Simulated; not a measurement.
# C12H12O2Zr: what the fields show

```xyz
27

O    -0.7085   -2.3621    2.0474
Zr   -0.6900   -1.6039    0.2824
O    -1.4336   -2.6158   -1.1720
C    -1.7704    0.3386    0.3407
C    -2.7084    0.7510   -0.6141
C    -3.2885    2.0106   -0.5664
C    -2.9404    2.8949    0.4449
C    -2.0137    2.5160    1.4053
C    -1.4413    1.2531    1.3496
C     1.4288   -1.1338   -0.2006
C     1.7213   -0.6069   -1.4652
C     3.0058   -0.2135   -1.8131
C     4.0378   -0.3430   -0.8950
C     3.7803   -0.8633    0.3654
C     2.4918   -1.2515    0.7037
H    -0.9303   -2.9114    2.7936
H    -1.7624   -3.3482   -1.6850
H    -2.9963    0.0759   -1.4158
H    -4.0128    2.3059   -1.3183
H    -3.3918    3.8802    0.4846
H    -1.7394    3.2052    2.1969
H    -0.7185    0.9831    2.1174
H     0.9320   -0.4949   -2.2065
H     3.2040    0.1930   -2.7991
H     5.0438   -0.0384   -1.1621
H     4.5865   -0.9648    1.0844
H     2.3143   -1.6557    1.6969
```

Geometry: PBE0-D4/def2-TZVP; core potentials replace the inner electrons of Zr.

Level of theory: RKS PBE0-D4/def2-TZVPP.

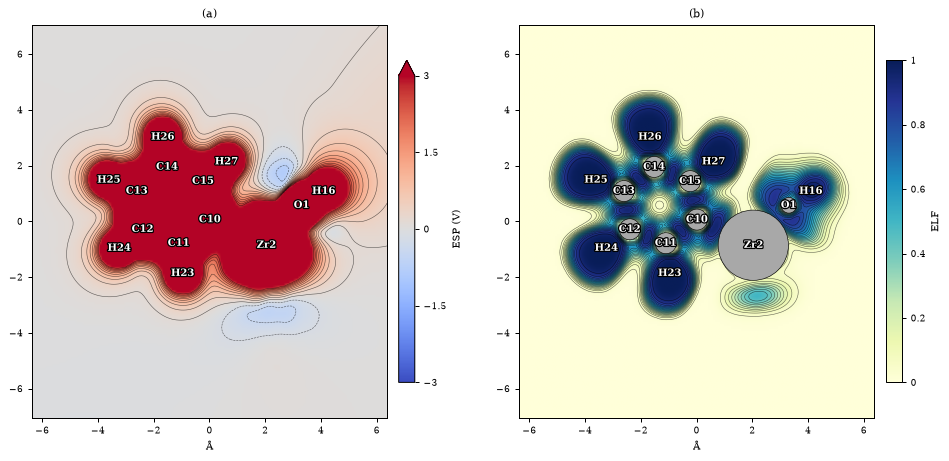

Figure 1. (a) molecular electrostatic potential; (b) electron localisation function on the plane of atoms C10, C11 and C12. Grey discs cover the atomic cores in the ELF map.

Question: Read the bonding off the picture.

Answer: The plane passes through O, Zr, C and H nuclei.
C–C (1.39 Å): the ELF peaks at about 0.95 between the atoms: localised, covalent bonding.
Zr–O (1.92 Å): the ELF peaks at about 0.80 in the valence shell of O, 0.5 Å from its nucleus, and drops to about 0.20 between the two atoms.
C–Zr (2.22 Å): the ELF peaks at about 0.95 in the valence shell of C, 0.6 Å from its nucleus, and is about 0.50 at the midpoint.
O–H (0.95 Å): the ELF climbs to about 1 towards the hydrogen, as it does in any bond to H (an ordinary covalent bond to hydrogen).
C–H (1.09 Å): the ELF climbs to about 1 towards the hydrogen: an ordinary covalent bond to hydrogen.
In this plane, outside the dense part of the molecule, the potential is most negative (−0.8 V) near O1.

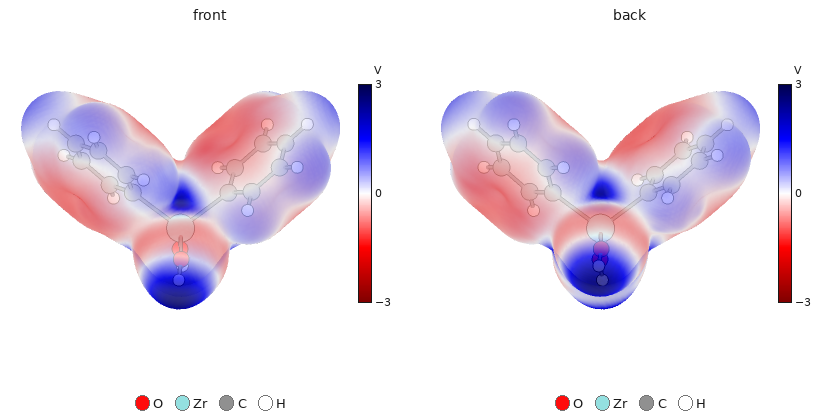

Figure 2. The molecular electrostatic potential painted on the density surface at 0.002 e/bohr³, seen from the front and from behind; the colour scale runs from red (negative) to blue (positive).

Question: Where is the surface potential most negative and most positive?

Answer: The most negative region (about −0.9 V, or −21 kcal/mol for a unit charge) lies over the π face of the C atoms, the most positive (about +2.6 V, or +60 kcal/mol for a unit charge) over H16 and H17.

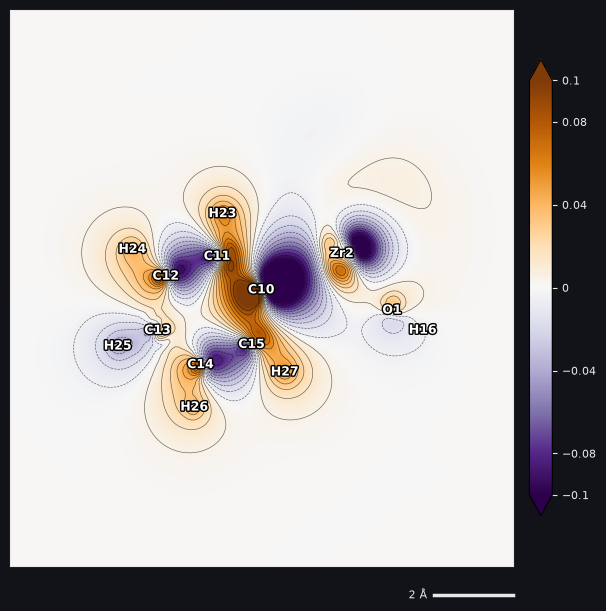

Figure 3. One frontier orbital on the plane of atoms C11, C12 and H24 (values in Å⁻³ᐟ²; the overall sign is arbitrary).

Question: Which orbital is it: HOMO or LUMO?

Answer: The HOMO, at −6.89 eV. Its weight (Hirshfeld) is mainly on C4 (about 15 %), C10 (about 15 %), C13 (about 10 %), C7 (about 10 %), C9 (about 5 %) and C11 (about 5 %).

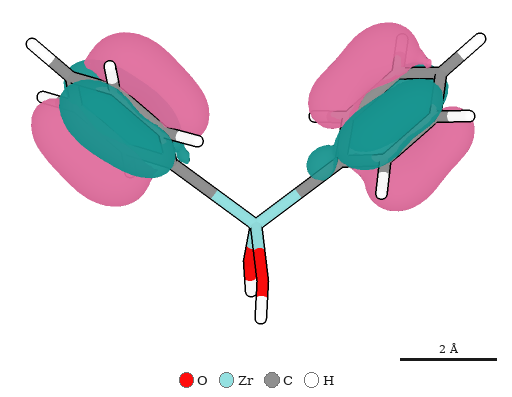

Figure 4. The HOMO−1 at ±0.1 Å⁻³ᐟ² (teal and pink are the two phases), seen across its widest extent.

Question: Where does this orbital lie, and at what energy?

Answer: It lies mainly on C8 (about 10 %), C12 (about 10 %), C15 (about 10 %), C5 (about 10 %), C6 (about 10 %) and C14 (about 10 %). Its energy is −7.07 eV.

The PBE0-D4/def2-TZVPP single point behind this (27 atoms in its input) took 2.8 s on one NVIDIA H100 GPU, with 10 threads of AMD EPYC 7R13. Command: `dft run in.yaml --threads 10 --pin off --events-out ev --progress --plain --max-ram 110592MiB --backend cuda --devices 0, --max-vram 75GiB`. The host was shared, so the time is rough. The program was a development build.
